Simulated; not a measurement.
# Gate voltage at the highest density: 1T-TiTe2 bilayer, AA

A layer charged from two gates alike needs a voltage that grows with the carrier density; the slope is e over the total capacitance.

How it was computed: unnamed code, plane waves with PAW datasets (the program's set soft_2), PBE-D3(BJ); isolated slab, charged sheets 4.5 Å from the outer atoms behind model barriers, atoms held, Fermi-Dirac smearing of 0.02585 eV. The voltage is that of the gates (their mean) against the layer's Fermi level, from the uncharged case, which has no gap over 0.05 eV.

| run | added electrons (10¹³ per cm²) | gate voltage (V) |
| --- | --- | --- |
| run 1 | 1.00 | 0.30 |
| run 2 | 3.00 | 0.89 |
| run 3 | 10.00 | ? |

**Question.** What value belongs in the row marked “?”, and how far can the other rows tell?

Two rows fix a line: slope = (0.89 − 0.30) / (3.00 − 1.00) = 0.2950, intercept 0.0050. The capacitance is 1.602/0.2950 = 5.43 µF/cm², against 3.94 µF/cm² for plates 4.5 Å apart in vacuum on both sides; it is the larger, as where the added charge has its centre outside the outer atoms (not examined here). At 10.00 it gives 0.2950 × 10.00 + 0.0050 = 2.95 V, beyond the rows fitted. Rounding of the rows alone allows about ±0.040 V there; two rows can't show whether the line holds.

The run itself gives 2.96 V: a miss of +0.01 V, or 0.3 % of the value. The line holds within the rounding of the rows.

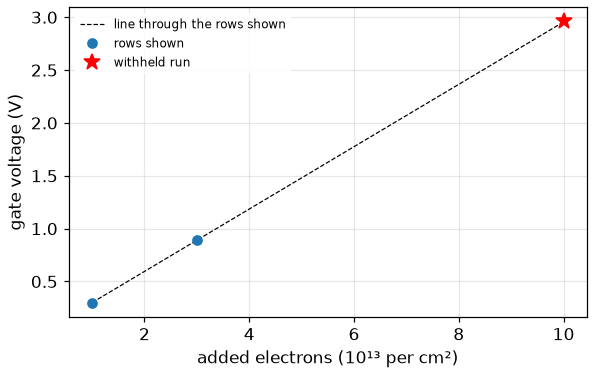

The fit and the withheld run.

**Limits.** The gates are model sheets, not atoms, and low densities sample few k-points. Spin-orbit coupling is left out, which changes the bands of elements this heavy.

Measured cost of this study's runs, whether or not they are used above (PBE-D3(BJ), TiTe2, 6 atoms, cutoff 420 eV), all on 4 threads of Arm Neoverse V1, shared host:

| run | charge | k-mesh | wall time |
| --- | --- | --- | --- |
| cell relaxation | 0 | 12×12×1 | 84 s |
| SCF, bands and DOS | 0 | 42×42×1 | 4.3 min |
| SCF | -0.011758 | 42×42×1 | 4.1 min |
| SCF | +0.011758 | 42×42×1 | 4.1 min |
| SCF | -0.035272 | 42×42×1 | 4.1 min |
| SCF | +0.035272 | 42×42×1 | 4.2 min |
| SCF, bands and DOS | -0.11757 | 42×42×1 | 4.6 min |
| SCF, bands and DOS | +0.11757 | 42×42×1 | 4.9 min |
